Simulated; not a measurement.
# Σ3 (111) boundary in fcc Ir with Bi (substitutional): structure and resistance, part 2 of 2

How much does the Σ3 (111) boundary in fcc Ir with Bi (substitutional) reflect electrons?

unnamed code; plane-wave DFT, PBE, PAW files; relaxation of a bicrystal slab with its lowest layers held; PAW set soft_1 (the session's first sound run).

So far. Step 2 (Relaxing the bicrystal): The largest force component on a free atom ends at 0.0029 eV/Å, under the tolerance of 0.03, after 22 steps.

**3. Transmission across the boundary**

This step: plane-wave DFT, PBE, PAW files; ballistic transport by layer matching (Landauer), zero bias; boundary relaxed in a short slab, bulk layers laid on; PAW set soft_1.

System of this step: Σ3 (111) boundary in fcc Ir with Bi (substitutional). The cell holds 38 atoms: 37 Ir and 1 Bi. Cell: a = 5.430 Å, b = 2.715 Å, c = 49.519 Å, α = 90.0°, β = 90.0°, γ = 120.0°. It derives from Ir. Regions: lower grain, 16 atoms (16 Ir); boundary, 8 atoms (7 Ir and 1 Bi); upper grain, 14 atoms (14 Ir). Vacuum lies along c.

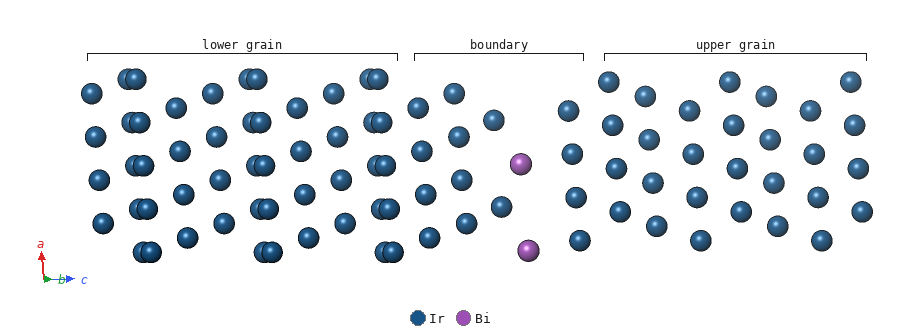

The cell of this step (iridium blue, bismuth purple). Bonds to atoms that aren't drawn are left out. 2×1×1 cells are drawn. Some periodic images of atoms are drawn too.

input.yaml

```yaml
crystal:
  lattice:
    - [5.4297315514, 0.0, 0.0]
    - [-1.3574328878, 2.3511427296, 0.0]
    - [0.0, 0.0, 49.5189254624]
  atoms:
    - { symbol: Ir, position: [-1.6666666666, -6.6666666666, 0.0807771971] }
    - { symbol: Ir, position: [-1.1666666666, -6.6666666666, 0.0807771971] }
    - { symbol: Ir, position: [-1.4999999999, -6.0, 0.1255414685] }
    - { symbol: Ir, position: [-0.9999999999, -6.0, 0.1255414685] }
    - { symbol: Ir, position: [-1.3333333333, -5.3333333333, 0.17030574] }
    - { symbol: Ir, position: [-0.8333333333, -5.3333333333, 0.17030574] }
    - { symbol: Ir, position: [-1.1666666666, -4.6666666666, 0.2150700115] }
    - { symbol: Ir, position: [-0.6666666666, -4.6666666666, 0.2150700115] }
    - { symbol: Ir, position: [-0.9999999999, -4.0, 0.259834283] }
    - { symbol: Ir, position: [-0.4999999999, -4.0, 0.259834283] }
    - { symbol: Ir, position: [-0.8333333333, -3.3333333333, 0.3045985545] }
    - { symbol: Ir, position: [-0.3333333333, -3.3333333333, 0.3045985545] }
    - { symbol: Ir, position: [-0.6666666666, -2.6666666666, 0.349362826] }
    - { symbol: Ir, position: [-0.1666666666, -2.6666666666, 0.349362826] }
    - { symbol: Ir, position: [-0.5, -2.0, 0.3941270975] }
    - { symbol: Ir, position: [0.0, -2.0, 0.3941270975] }
    - { symbol: Ir, position: [0.6666666667, 0.6666666667, 0.438891369] }
    - { symbol: Ir, position: [0.1666666667, 0.6666666667, 0.438891369] }
    - { symbol: Ir, position: [0.8334073166, 0.3334073166, 0.4831758878] }
    - { symbol: Ir, position: [0.3322797737, 0.3322797737, 0.4842335112] }
    - { symbol: Bi, position: [0.0175880466, 0.0175880466, 0.5529787502] }
    - { symbol: Ir, position: [0.5240078262, 0.0240078262, 0.5272491247] }
    - { symbol: Ir, position: [1.1349205879, 0.6349205879, 0.6059086438] }
    - { symbol: Ir, position: [0.6327483688, 0.6327483688, 0.6058371612] }
    - { symbol: Ir, position: [-0.0328321883, -1.0328321883, 0.650637174] }
    - { symbol: Ir, position: [0.4671678117, -1.0328321883, 0.650637174] }
    - { symbol: Ir, position: [-0.199498855, -1.699498855, 0.6954014455] }
    - { symbol: Ir, position: [0.300501145, -1.699498855, 0.6954014455] }
    - { symbol: Ir, position: [-0.3661655216, -2.3661655217, 0.740165717] }
    - { symbol: Ir, position: [0.1338344784, -2.3661655217, 0.740165717] }
    - { symbol: Ir, position: [-0.5328321883, -3.0328321883, 0.7849299885] }
    - { symbol: Ir, position: [-0.0328321883, -3.0328321883, 0.7849299885] }
    - { symbol: Ir, position: [-0.699498855, -3.699498855, 0.82969426] }
    - { symbol: Ir, position: [-0.199498855, -3.699498855, 0.82969426] }
    - { symbol: Ir, position: [-0.8661655216, -4.3661655217, 0.8744585315] }
    - { symbol: Ir, position: [-0.3661655216, -4.3661655217, 0.8744585315] }
    - { symbol: Ir, position: [-1.0328321883, -5.0328321883, 0.9192228029] }
    - { symbol: Ir, position: [-0.5328321883, -5.0328321883, 0.9192228029] }
kpoints:
  mp_grid: { grid: [11, 11, 1] }
hamiltonian:
  xc: pbe
  pseudopotentials: { kind: paw, paw: { folder: soft_1 } }
scf:
  occupations: { method: fermi_dirac, width: 0.1 }
output:
  transmission:
    leads: [[10, 12], [28, 30]]
    kmesh: [26, 26]
    e_range: [-0.1, 0.1]
    de: 0.05
  write_potential: true
  write_density: true
  volumetric_format: npy
  elf: true
```

Command:

```bash
dft run input.yaml --threads 4 --pin off --max-ram 15360MiB --backend cpu --events-out ev --progress --plain --runs-dir out
```

Numbers of over 12 decimals in the logs are rounded to 6 here.

The log of the run:

```text
[...]
Crystal: 38 atoms, lattice volume = 632.162 Å³
Basis set: ecut = 420 eV, 12375 PW (Γ)
Bands: 387, of which v1, the nominal top of the filled ones, is band 322 counted from 1 (321 counted from 0)
Symmetry: 2 space group operations
[...]
k-points: 36 of 121 (time reversal used)
[...]
SCF iter  11: F=-454055.710258 eV  HF=-454055.710258 eV  |F-HF|=4.81e-8  |Δ(HF+E_count)|=   3.37e-8  Δρ=1.92e-6  dr2=7.22e-8  ethr=1.55e-11  ⟨swp⟩=12.4  Hψ=44006  notcnv=0
SCF 1 converged in 11 iterations: F = -454055.710258 eV  dr2 = 7.22e-8
[...]
transmission: 963 of 9604 steps passed
transmission: 1923 of 9604 steps passed
[...]
transmission: 9604 of 9604 steps passed
WARN: The output density's exchange-correlation potential varies sharply where the density is thin. Do not read a vacuum level from v_tot or v_xc, or from such a field of the output density. On a cell that repeats whose density bears no net charge and no dipole along the vacuum's axis use v_es (v_loc + v_h of the components); under efield.dipole_correction with no amplitude use v_es + v_field, which holds any externa [...]
SCF converged after 11 iterations
Free energy (F): -454055.710258 eV
[...]
Internal energy: -454054.407552 eV  (E = F + TS)
E sigma→0 (E₀):  -454055.058905 eV
Entropy (-TS):   -1.302706 eV (-34.282 meV/atom)
Fermi energy:    21.187283 eV
[...]
--- Band table (eV; the first three rows and the last of 36) ---
  k-point 0: bands = [... 318 lower, 21.0693, 21.0911, 21.2106, 21.2330, 21.3200, 21.3298, 21.3764, 21.4221, ... 61 higher]
  k-point 1: bands = [... 318 lower, 20.8124, 20.8628, 20.9669, 21.1060, 21.1904, 21.2560, 21.2900, 21.3425, ... 61 higher]
  k-point 2: bands = [... 318 lower, 20.4835, 20.4901, 20.5013, 20.5685, 20.5876, 20.6553, 20.7568, 20.7931, ... 61 higher]
  k-point 35: bands = [... 318 lower, 21.7240, 21.8379, 21.8991, 22.0175, 22.0260, 22.0426, 22.0489, 22.0638, ... 61 higher]
--- Transmission ---
  basis      : 111 plane waves across, 49 finite elements along
  points     : 196, standing for a mesh of 26 x 26
  energies   : 5 from -0.100000 to 0.100000 eV about the Fermi level, 0.050000 eV apart; the leads are filled to 0.000000 eV, and channels, transmission and decay are at 0.000000 eV
  crystal 0  : Ir2, at the sites [10, 12], period 2.2167 Å, over 19.95 Å; its Hamiltonian steps by up to 8.6 meV
    offset         : up to 0.0000 Å between an atom of the period and one for which it stands
    channels       : 3.174556e0 a spin
    conductance    : none, the energies end too early or step too widely for 300 K: set another output.transmission.e_range or a lower de, or, where they end at an eighth of basis.ecutwfc, a higher one
[...]
channels       : 3.139053e0 a spin
[...]
junction   : crystal 0 to crystal 1, 13.28 to 36.24 Å
    transmission   : 9.002463e-1 a spin
[...]
```

The job ended after 23 min (4 threads of Arm Neoverse V1, shared host; peak memory 11 GiB).

Numbers from this step:

```yaml
free_energy: -454055.7103 eV
energy_at_zero_smearing: -454055.0589 eV
fermi_energy: 21.19 eV
cell_area: 12.77 Å²
transmission_per_spin_nearest_the_fermi_level: 0.9002
open_channels_per_spin_nearest_the_fermi_level: 3.175
open_channels_per_spin_upper_lead: 3.139
step_of_the_lead_s_potential: 8.6 meV
step_of_the_upper_lead_s_potential: 25.9 meV
```

Per spin. Table of transmission, zone mean by energy, zero at the Fermi level:

```
energy (eV)  transmission, zone mean
    -0.1000                    0.862
    -0.0500                    0.884
     0.0000                    0.900
     0.0500                    0.904
     0.1000                    0.901
```

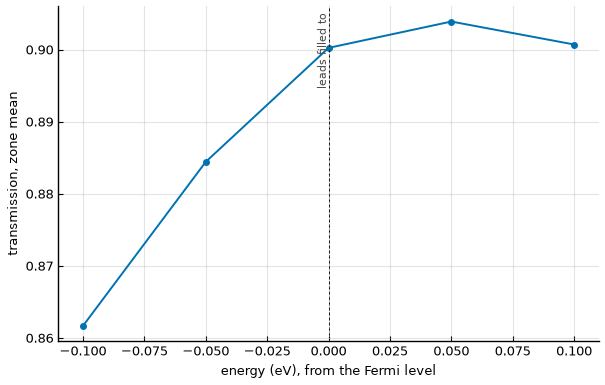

Transmission, zone mean against energy.

Per spin. The open channels, zone mean by energy, zero at the Fermi level:

```
energy (eV)  lead  upper lead
    -0.1000  3.03        3.01
    -0.0500  3.12        3.11
     0.0000  3.17        3.14
     0.0500  3.18        3.18
     0.1000  3.21        3.21
```

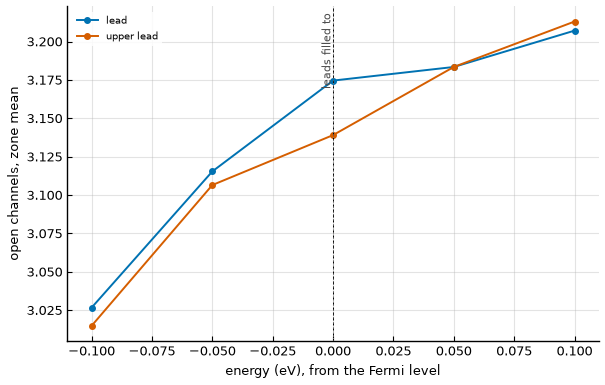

Open channels, zone mean, plotted against energy.

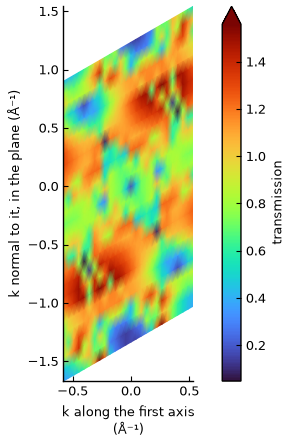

Transmission over k1 and k2. At 0.0000 eV from the Fermi level.

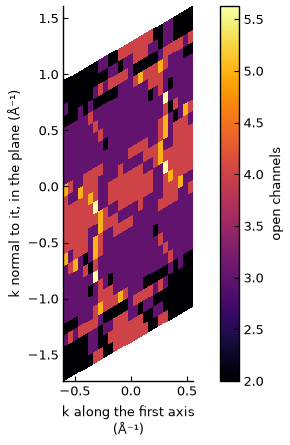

Open channels over k1 and k2. At 0.0000 eV from the Fermi level.

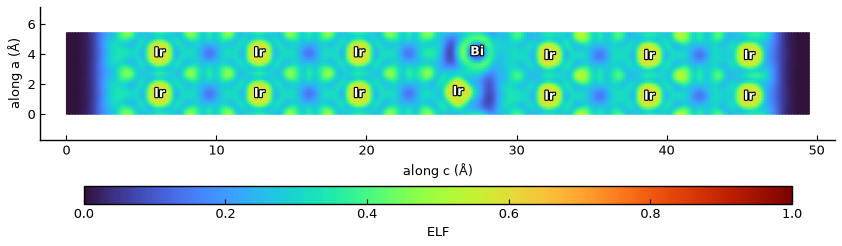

ELF in the ca plane at fractional y = 0.000, with atoms of Ir and Bi within 0.2 Å of it. It is the smooth field of the valence electrons, not physical close to the nuclei. The map starts off the cell's origin, so that atoms lie inside it.

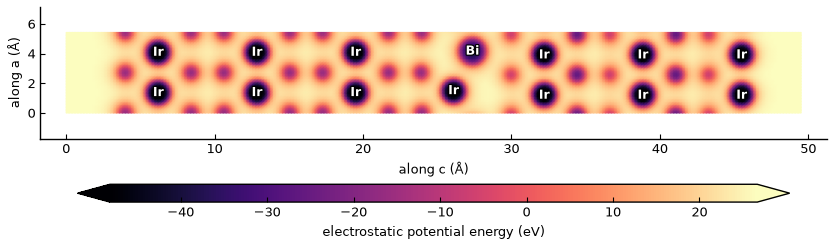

Electrostatic potential energy in the ca plane at fractional y = 0.000, with atoms of Ir and Bi within 0.2 Å of it. With pseudopotentials it is smooth inside the atoms' cores, unlike the true potential. The map starts off the cell's origin, so that atoms lie inside it.

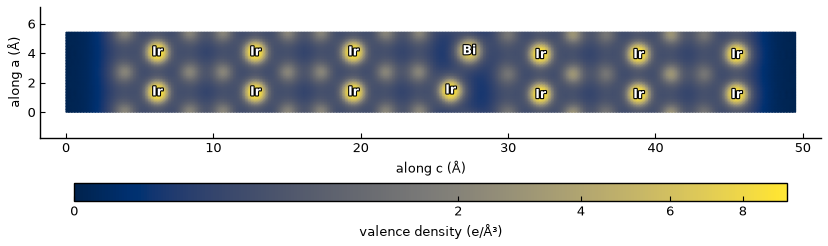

Valence density in the ca plane at fractional y = 0.000, with atoms of Ir and Bi within 0.2 Å of it. It is the smooth field of the valence electrons, not physical close to the nuclei. The map starts off the cell's origin, so that atoms lie inside it. The colour scale is stretched toward low values.

Over the solved energies the transmission per spin lies between 0.862 and 0.904, out of 3.14 channels of the lead on average (up to 3.21). The log calls the step of a lead's potential too much.

**4. Specific resistance**

This step: plane-wave DFT, PBE, PAW files; ballistic transport by layer matching (Landauer), zero bias; specific resistance of the boundary; PAW set soft_1.

Numbers from this step:

```
area resistance                      : 1.326 fΩ m²
T over the leads' mean channel count : 0.2838
```

Averaged over the energies near the Fermi level, 28.4 % of the channels pass, which makes 1.33 fΩ m².

By hand, with T and the leads' channels N averaged over the energies near the Fermi level: RA = A (h/2e²)(1/T − ½[1/N₁ + 1/N₂]) = 12.77×10⁻²⁰ m² × 12 906 Ω × (1/0.8902 − ½[1/3.141 + 1/3.131]) = 1.33 fΩ m².

**5. What came out**

```
specific resistance of the boundary : 1.33 fΩ m²
share of channels that pass         : 0.284
```

The boundary has a specific resistance of 1.3 fΩ m². The boundary reflects 72 % of the channels; 1.3 fΩ m² is 13×10⁻¹² Ω·cm². One Bi in 12.8 Å² of boundary is a high coverage. In the relaxation the upper grain slid sideways by about 1.4 Å, so the result belongs to the position that it found, not to the starting one. One starting structure was relaxed; another shift or atom count at the boundary may lie lower. Spin-orbit coupling is left out, which matters for Bi and Ir. A lead's potential steps by up to 26 meV from period to period, which the log calls too much, so longer leads could move the result.

[Logs are printed without paths, hosts, clocks, repeated set-up lines and the standing remarks that a program may print on its own settings, such as how far it seeks lower states.]

[Hosts, paths, dates, database ids (printed as entryN), source tags and the programs' standing remarks are cut or masked in the printed files.]
